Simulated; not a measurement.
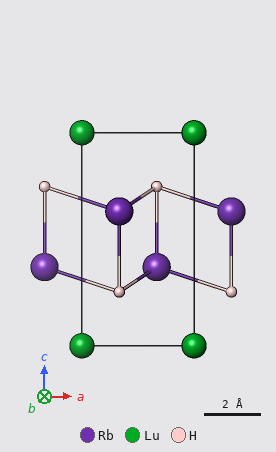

Crystalline Rb2LuH2 (a generated structure, set up in P-3m1) (coarse preliminary run), before the relaxation. A ball-and-stick model of the cell of the calculation, seen along the b axis.

These are results of DFT PBE, scalar-relativistic, plane waves, PAW, not measurements.

Input
```yaml
crystal:
  lattice:
    - [4.693272, 0.0, 0.0]
    - [-2.346636, 4.06449278, 0.0]
    - [0.0, 0.0, 7.72115681]
  atoms:
    - { symbol: Rb, position: [0.33333333, 0.66666667, 0.63080001] }
    - { symbol: Rb, position: [0.66666667, 0.33333333, 0.36919999] }
    - { symbol: Lu, position: [0.0, 0.0, 0.0] }
    - { symbol: H, position: [0.66666667, 0.33333333, 0.7471] }
    - { symbol: H, position: [0.33333333, 0.66666667, 0.2529] }
basis:
  ecutwfc: 420
kpoints:
  mp_grid: { grid: [6, 6, 2] }
hamiltonian:
  xc: pbe
scf:
  occupations: { method: gaussian, width: 0.1 }
  lower_state_search: "off"
output:
  forces: true
  stress: true
  eigenvalues: true
relax:
  adjacent_minimum: "off"
  f_tol: 0.04
  max_steps: 70
  cell: { stress_tol: 0.4 }
```

Launched with:
```bash
dft run input.yaml --threads 1 --pin off --max-ram 2048MiB --backend cpu --events-out ev --progress --plain --runs-dir out
```

Predict the outcome.

The energy falls by 2.753 eV per cell of the calculation in 15 accepted moves (18 points after the start). The largest force component goes from 0.56 to 0.0029 eV/Å. The pressure goes from −0.19 to 0.09 GPa. The line search rejected the trial step at point 12 of the run, counted from 0. The SCF was repeated twice at an unchanged geometry on a basis and grid sized afresh for the cell, which shifted the energy by 87.1 meV per cell of the calculation at most. The largest moves relative to the cell, 2.19 Å, are those of H4 and H5. H5 goes along −c. Largest moves by element: H 2.19 Å, Rb 0.77 Å. Lu stays in place. The drawn cell changes as follows: a = b 4.693 → 3.840 Å (−18.2 %), c 7.721 → 11.418 Å (+47.9 %); the volume changes by −1.0 %. Near-neighbour distances that change, for instance: Rb1–H5 2.918 → 7.283 Å, Rb1–Rb2 3.380 → 5.046 Å, Lu3–H4 3.340 → 2.323 Å, Rb1–H4 2.855 → 3.532 Å. New near contacts form: Lu3–H4 (3.34 → 2.32 Å), Lu3–H5 (3.34 → 2.32 Å). Near contacts open: Rb1–H5 (2.92 → 7.28 Å), Rb2–H4 (2.92 → 7.28 Å). The space group stays P-3m1 (No. 164).

Final geometry:

```
CELL_PARAMETERS angstrom
3.83986 0.00000 0.00000
-1.91993 3.32542 0.00000
0.00000 0.00000 11.41811
ATOMIC_POSITIONS crystal
Rb 0.33333 0.66667 0.69848
Rb 0.66667 0.33333 0.30152
Lu 0.00000 0.00000 0.00000
H 0.66667 0.33333 0.93933
H 0.33333 0.66667 0.06067
```

The end point in the same view:

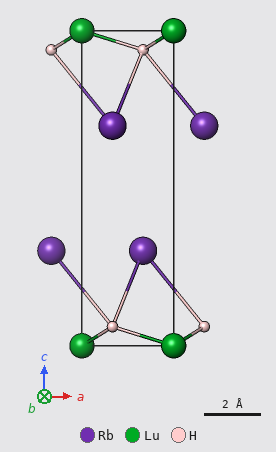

Limits of the set-up: the k-point mesh may be coarse for a cell with partly filled bands.

The PBE cell relaxation behind this (5 atoms in its input) took 62 s on one thread of Intel Xeon Platinum 8488C (Sapphire Rapids), with a peak memory of 0.49 GiB. The host was shared, so the time is rough. The program was a development build.
